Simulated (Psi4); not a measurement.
# CHP: polarizability calculation

CHP (methylidynephosphane), SMILES C#P, computed with CAM-B3LYP/cc-pV(T+d)Z, RKS (Psi4 1.11).

The geometry comes from this level: GFN2-xTB.

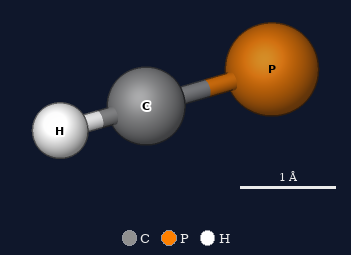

**Figure 1.** The structure as given in the input (ball-and-stick view, seen at a tilt). Bond lengths as drawn: C–H 1.06 Å and C–P 1.55 Å.

## The input (job.py)
```python
import psi4

psi4.set_memory(1600000000)
psi4.set_num_threads(1)
psi4.set_output_file('psi4.out', False)

molecule = psi4.geometry("""
0 1
C     -0.137100     0.059840    -0.066440
P      1.149220    -0.512680     0.574210
H     -1.012120     0.452840    -0.507770
symmetry c1
""")

psi4.set_options({
    'basis': 'cc-pV(T+d)Z',
    'puream': True,
    'scf_type': 'pk',
    'dft_radial_points': 99,
    'dft_spherical_points': 590,
})

result = psi4.properties('cam-b3lyp', properties=['dipole_polarizabilities'])
print('E =', round(result, 9))
for k, v in sorted(psi4.core.scalar_variables().items()):
    print(f'{k:45s} {v:18.10f}')
```

Machine: 1 thread of AMD EPYC (Zen 5), 16 GiB of memory available, shared host.

Run as:
```bash
python job.py
```

## Output
```
Psi4 1.11 release

   => Loading Basis Set <=

    Name: CC-PV(T+D)Z
    Role: ORBITAL
    Keyword: BASIS

         ---------------------------------------------------------
                                   SCF
                              RKS Reference
                        1 Threads,   1525 MiB Core
         ---------------------------------------------------------

  ==> Geometry <==

    Molecular point group: c1
    Full point group: Cs

    Geometry (in Angstrom), charge = 0, multiplicity = 1:

       Center              X                  Y                   Z               Mass
    ------------   -----------------  -----------------  -----------------  -----------------
         C            0.584046131577     0.890790490798    -0.000000000000    12.000000000000
         P           -0.264267812889    -0.402729577436     0.000000000000    30.973761998420
         H            1.167677646131     1.770708341805    -0.000000000000     1.007825032230

  Running in c1 symmetry.

  Rotational constants: A = 695311.22976  B =      0.66536  C =      0.66536 [cm^-1]
  Rotational constants: A = 20844906264.59546  B =  19946.86068  C =  19946.84160 [MHz]
  Nuclear repulsion =   36.845191637469398

  Charge       = 0
  Multiplicity = 1
  Electrons    = 22
  Nalpha       = 11
  Nbeta        = 11

  ==> Algorithm <==

  SCF Algorithm Type is PK.
  DIIS enabled.
  MOM disabled.
  Fractional occupation disabled.
  Guess Type is SAD.
  Energy threshold   = 1.00e-06
  Density threshold  = 1.00e-06
  Integral threshold = 1.00e-12

  ==> Primary Basis <==

  Basis Set: CC-PV(T+D)Z
    Blend: CC-PV(T+D)Z
    Number of shells: 29
    Number of basis functions: 83
    Number of Cartesian functions: 95
    Spherical Harmonics?: true
    Max angular momentum: 3

  ==> DFT Potential <==

   => LibXC <=

    Version 7.1.2

   => Composite Functional: CAM-B3LYP <=

    CAM-B3LYP Hyb-GGA Exchange-Correlation Functional

    Deriv               =              1
    GGA                 =           TRUE
    Meta                =          FALSE

    Exchange Hybrid     =           TRUE
    MP2 Hybrid          =          FALSE

   => Exchange Functionals <=

    0.3500         Becke 88 [omega = 0.3300]
    0.4600   Short-range recipe for B88 functional - erf [omega = 0.3300]

   => Exact (HF) Exchange <=

    0.4600            HF,LR [omega = 0.3300]
    0.1900               HF

   => Correlation Functionals <=

    0.1900   Vosko, Wilk & Nusair (VWN5)
    0.8100   Lee, Yang & Parr

   => LibXC Density Thresholds  <==

    XC_HYB_GGA_XC_CAM_B3LYP:  1.00E-14

   => Molecular Quadrature <=

    Radial Scheme          =       TREUTLER
    Pruning Scheme         =           NONE
    Nuclear Scheme         =       TREUTLER

    Blocking Scheme        =         OCTREE
    BS radius alpha        =              1
    Pruning alpha          =              1
    Radial Points          =             99
    Spherical Points       =            590
    Total Points           =         166033
    Total Blocks           =           1300
    Max Points             =            256
    Max Functions          =             83
    Weights Tolerance      =       1.00E-15

  ==> Integral Setup <==

  Using in-core PK algorithm.
   Calculation information:
      Number of atoms:                   3
      Number of AO shells:              29
      Number of primitives:             95
      Number of atomic orbitals:        95
      Number of basis functions:        83

      Integral cutoff                 1.00e-12
      Number of threads:                 1

  Performing in-core PK
  Using 18233523 doubles for integral storage.
  We computed 94788 shell quartets total.
  Whereas there are 94830 unique shell quartets.

  Computing range-separated integrals for PK
  We computed 94788 wK shell quartets total.
  Whereas there are 94830 wK unique shell quartets.

  ==> DiskJK: Disk-Based J/K Matrices <==

    J tasked:                  Yes
    K tasked:                  Yes
    wK tasked:                 Yes
    Omega:               3.300E-01
    Memory [MiB]:              768
    Schwarz Cutoff:          1E-12

  Cached 100.0% of DFT collocation blocks in 0.367 [GiB].

  Minimum eigenvalue in the overlap matrix is 9.2041548280E-04.
  Reciprocal condition number of the overlap matrix is 1.9156557748E-04.
    Using symmetric orthogonalization.

  ==> Pre-Iterations <==

  SCF Guess: Superposition of Atomic Densities via on-the-fly atomic UHF (no occupation information).

   -------------------------
    Irrep   Nso     Nmo
   -------------------------
     A         83      83
   -------------------------
    Total      83      83
   -------------------------

  ==> Iterations <==

                        Total Energy        Delta E     RMS |[F,P]|

   @RKS iter SAD:  -379.41547673494881   -3.79415e+02   0.00000e+00
   @RKS iter   1:  -379.81045046722687   -3.94974e-01   7.63036e-03 ADIIS/DIIS
   @RKS iter   2:  -379.48325612153184    3.27194e-01   1.08361e-02 ADIIS/DIIS
   @RKS iter   3:  -379.99534325692173   -5.12087e-01   1.56810e-03 ADIIS/DIIS
   @RKS iter   4:  -380.00456779578786   -9.22454e-03   3.37411e-04 ADIIS/DIIS
   @RKS iter   5:  -380.00492525852763   -3.57463e-04   6.51340e-05 DIIS
   @RKS iter   6:  -380.00493243429463   -7.17577e-06   3.04209e-05 DIIS
   @RKS iter   7:  -380.00493597738193   -3.54309e-06   4.30725e-06 DIIS
   @RKS iter   8:  -380.00493604664905   -6.92671e-08   5.34273e-07 DIIS
  Energy and wave function converged.

  ==> Post-Iterations <==

   Electrons on quadrature grid:
      Ntotal   =   21.9999999426 ; deviation = -5.744e-08

    Orbital Energies [Eh]
    ---------------------

    Doubly Occupied:

       1A    -77.166033     2A    -10.284011     3A     -6.632332
       4A     -4.794526     5A     -4.794526     6A     -4.791128
       7A     -0.795707     8A     -0.618710     9A     -0.426265
      10A     -0.342717    11A     -0.342717

    Virtual:

      12A     -0.008819    13A     -0.008817    14A      0.101296
      15A      0.140128    16A      0.250998    17A      0.309479
      18A      0.309481    19A      0.322736    20A      0.337178
      21A      0.337178    22A      0.400516    23A      0.400518
      24A      0.448522    25A      0.448527    26A      0.468735
      27A      0.505018    28A      0.702079    29A      0.786222
      30A      0.786222    31A      0.871553    32A      0.871576
      33A      0.900346    34A      1.136540    35A      1.136543
      36A      1.253951    37A      1.256921    38A      1.256921
      39A      1.413533    40A      1.413533    41A      1.455293
      42A      1.482165    43A      1.482172    44A      1.515916
      45A      1.515916    46A      1.595650    47A      1.781149
      48A      1.781154    49A      1.849459    50A      1.993816
      51A      1.993821    52A      2.151140    53A      2.363883
      54A      2.363901    55A      2.490927    56A      2.775895
      57A      2.775895    58A      2.809091    59A      2.809092
      60A      2.813538    61A      3.054941    62A      3.054964
      63A      3.063656    64A      3.063656    65A      3.290849
      66A      3.317221    67A      3.317318    68A      3.761889
      69A      3.761889    70A      3.852580    71A      4.077997
      72A      4.078029    73A      4.145507    74A      5.073939
      75A      5.073941    76A      5.215071    77A      5.709561
      78A      5.709562    79A      5.840164    80A      6.059034
      81A      6.059047    82A      6.872843    83A     10.089541

    Final Occupation by Irrep:
              A
    DOCC [    11 ]
    NA   [    11 ]
    NB   [    11 ]

  @RKS Final Energy:  -380.00493604664905

   => Energetics <=

    Nuclear Repulsion Energy =             36.8451916374693980
    One-Electron Energy =                -596.6330022678299656
    Two-Electron Energy =                 201.6353441094165930
    DFT Exchange-Correlation Energy =     -21.8524695257050858
    Empirical Dispersion Energy =           0.0000000000000000
    VV10 Nonlocal Energy =                  0.0000000000000000
    Total Energy =                       -380.0049360466491066

Computation Completed

Properties will be evaluated at   0.000000,   0.000000,   0.000000 [a0]

Properties computed using the CAM-B3LYP density matrix

 Multipole Moments:

 ------------------------------------------------------------------------------------
     Multipole            Electronic (a.u.)      Nuclear  (a.u.)        Total (a.u.)
 ------------------------------------------------------------------------------------

 L = 1.  Multiply by 2.5417464519 to convert [e a0] to [Debye]
 Dipole X            :         -1.2665603            1.3378075            0.0712472
 Dipole Y            :         -1.9268549            2.0305251            0.1036703
 Dipole Z            :          0.0000000           -0.0000000            0.0000000
 Magnitude           :                                                    0.1257923

 ------------------------------------------------------------------------------------

         ---------------------------------------------------------
                       CPSCF Linear Response Solver
         ---------------------------------------------------------

   ==> Requested Responses <==

    Dipole polarizabilities

   ==> Coupled-Perturbed RKS Solver <==

    Maxiter             =         100
    Convergence         =   1.000E-06
    Number of equations =           3
   -----------------------------------------------------
     Iter   Residual RMS      Max RMS  Remain  Time [s]
   -----------------------------------------------------
    Guess      2.853e+00    3.190e+00       3         1
        1      1.123e+00    1.325e+00       3         2
        2      3.306e-01    4.460e-01       3         3
        3      7.388e-02    1.033e-01       3         4
        4      1.291e-02    1.847e-02       3         5
        5      2.505e-03    3.566e-03       3         6
        6      4.884e-04    7.090e-04       3         8
        7      1.208e-04    1.752e-04       3         9
        8      3.521e-05    5.393e-05       3        10
        9      8.641e-06    1.316e-05       2        11
       10      1.612e-06    2.150e-06       2        12
       11      5.981e-07    5.763e-07       0        12
   -----------------------------------------------------

    Solver has converged.

   ==> Response Properties <==

    => Dipole polarizabilities <=

              X          Y          Z
    ----- ---------- ---------- ----------
      X     29.36829   10.35017    0.00000
      Y     10.35017   38.35874    0.00001
      Z      0.00000    0.00000   22.57928

	total time  =         17 seconds =       0.28 minutes
```

## Standard output
```
E = -380.004936047
CURRENT ENERGY                                   -380.0049360466
CURRENT REFERENCE ENERGY                         -380.0049360466
DD SOLVATION ENERGY                                 0.0000000000
DFT FUNCTIONAL TOTAL ENERGY                      -380.0049360466
DFT TOTAL ENERGY                                 -380.0049360466
DFT VV10 ENERGY                                     0.0000000000
DFT XC ENERGY                                     -21.8524695257
DIPOLE POLARIZABILITY XX                           29.3682874547
DIPOLE POLARIZABILITY XY                           10.3501727464
DIPOLE POLARIZABILITY XZ                            0.0000036051
DIPOLE POLARIZABILITY YX                           10.3501726699
DIPOLE POLARIZABILITY YY                           38.3587389337
DIPOLE POLARIZABILITY YZ                            0.0000055089
DIPOLE POLARIZABILITY ZX                            0.0000000007
DIPOLE POLARIZABILITY ZY                            0.0000000012
DIPOLE POLARIZABILITY ZZ                           22.5792802567
GRID ELECTRONS ALPHA                               10.9999999713
GRID ELECTRONS BETA                                10.9999999713
GRID ELECTRONS TOTAL                               21.9999999426
NUCLEAR REPULSION ENERGY                           36.8451916375
ONE-ELECTRON ENERGY                              -596.6330022678
PCM POLARIZATION ENERGY                             0.0000000000
PE ENERGY                                           0.0000000000
SCF ITERATION ENERGY                             -380.0049360466
SCF ITERATIONS                                      8.0000000000
SCF TOTAL ENERGY                                 -380.0049360466
TWO-ELECTRON ENERGY                               201.6353441094
XC GRID RADIAL POINTS                              99.0000000000
XC GRID SPHERICAL POINTS                          590.0000000000
XC GRID TOTAL POINTS                           166033.0000000000
```

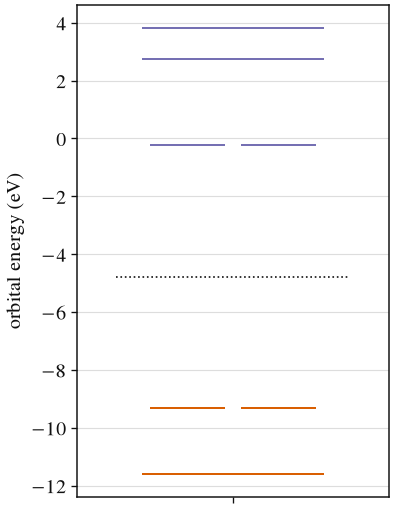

**Figure 2.** Orbital energies near the frontier; the dotted line parts filled from empty levels, and levels within 0.02 eV of each other stand side by side. Highest filled −9.33 eV, lowest empty −0.24 eV, 9.09 eV apart.

## Key numbers

```csv
quantity,value
outcome,converged
total energy,−380.004936 hartree
basis functions,83
HOMO,−9.33 eV
LUMO,−0.24 eV
dipole moment,0.32 D
wall time,18 s
peak memory,0.92 GiB
```
